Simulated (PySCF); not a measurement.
# C$_{6}$H$_{12}$BFSi: what the fields show

```yaml
atoms:
  - { symbol: F, position_ang: [3.5229, 1.7836, 0.0337] }
  - { symbol: C, position_ang: [3.3766, 0.4727, 0.4127] }
  - { symbol: C, position_ang: [3.1010, -0.4975, -0.6885] }
  - { symbol: Si, position_ang: [1.6007, -0.2789, 0.4906] }
  - { symbol: B, position_ang: [0.1470, 0.8242, -0.0767] }
  - { symbol: C, position_ang: [-1.3079, 0.6733, 0.5018] }
  - { symbol: C, position_ang: [-1.7814, -0.6908, 1.0520] }
  - { symbol: C, position_ang: [-2.7168, -0.8392, -0.1551] }
  - { symbol: C, position_ang: [-2.4684, 0.6279, -0.5281] }
  - { symbol: H, position_ang: [4.1409, 0.2341, 1.1421] }
  - { symbol: H, position_ang: [3.0436, -0.0614, -1.6745] }
  - { symbol: H, position_ang: [3.6797, -1.4082, -0.6733] }
  - { symbol: H, position_ang: [1.6925, -1.3614, 1.4795] }
  - { symbol: H, position_ang: [0.3146, 1.6703, -0.8745] }
  - { symbol: H, position_ang: [-1.4482, 1.4825, 1.2285] }
  - { symbol: H, position_ang: [-1.0149, -1.4576, 1.1518] }
  - { symbol: H, position_ang: [-2.3194, -0.6126, 1.9954] }
  - { symbol: H, position_ang: [-2.3327, -1.5337, -0.9002] }
  - { symbol: H, position_ang: [-3.7482, -1.1026, 0.0719] }
  - { symbol: H, position_ang: [-2.1895, 0.8120, -1.5638] }
  - { symbol: H, position_ang: [-3.3009, 1.2802, -0.2710] }
```

Geometry: GFN2-xTB.

The calculation used PBE0/pcSseg-1, SCF density, gas phase, non-relativistic in PySCF.

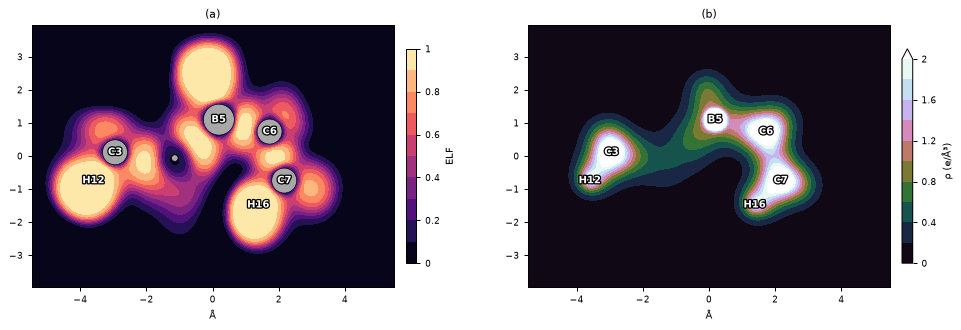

Figure 1. (a) ELF; (b) electron density on the plane of atoms B5, C6 and C7. Grey discs cover the atomic cores in the ELF map.

Interpret the plot.

Answer. The plane passes through C, B and H nuclei. C–B (1.57 Å): ρ at the midpoint is about 1.4 e/Å³; the ELF peaks at about 0.95 between the atoms; a shared electron pair. C–H (1.08 Å): ρ is about 2 e/Å³ halfway; the ELF climbs to about 1 towards the hydrogen, as it does in any bond to H (an ordinary covalent bond to hydrogen). C–C (1.55 Å): ρ at the midpoint is about 1.6 e/Å³; the ELF peaks at about 0.95 between the atoms (a covalent bond).

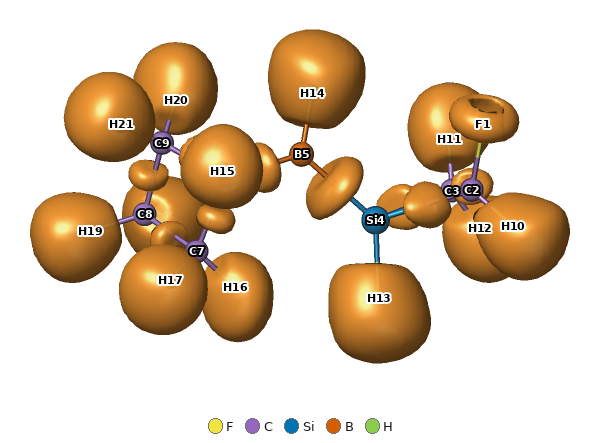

Figure 2. Isosurface of the ELF at 0.85 (orange), seen at a tilt. Core shells and regions of very low density are left out.

What do the ELF domains correspond to?

Answer. The ELF exceeds this value in one region between bonded B–C atoms (shared pairs), one region between bonded B–Si atoms (shared pairs), five regions between bonded C–C atoms (shared pairs), two regions between bonded C–Si atoms (shared pairs), twelve regions around hydrogen nuclei and one region wrapped around F (its lone pairs, merged into a ring or cap). Profiles from the grid: C–F (1.37 Å): the ELF peaks at about 0.85 between the atoms, as expected for a polar covalent bond. C–C (1.49 Å): the ELF peaks at about 0.95 between the atoms; localised, covalent bonding.

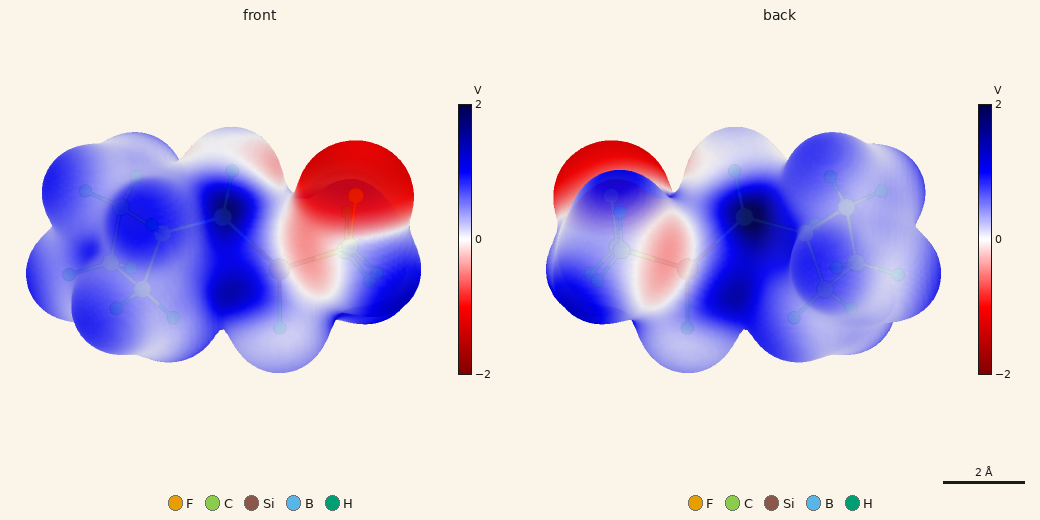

Figure 3. The molecular electrostatic potential painted on the density surface at 0.004 e/bohr³, seen from the front and from behind; the colour scale runs from red (negative) to blue (positive).

Where is the surface potential most negative and most positive?

Answer. The most negative region (about −1.2 V) lies over F1, the most positive (about +1.9 V) over B5.

What dipole moment does the calculation give?

Answer. Its dipole moment is 1.84 D.

The PBE0/pcSseg-1 NMR shielding run behind this (21 atoms in its input) took 1.8 min on one thread of Arm Neoverse N1, with a peak memory of 1 GiB. The host was shared with other jobs, which can slow a run.
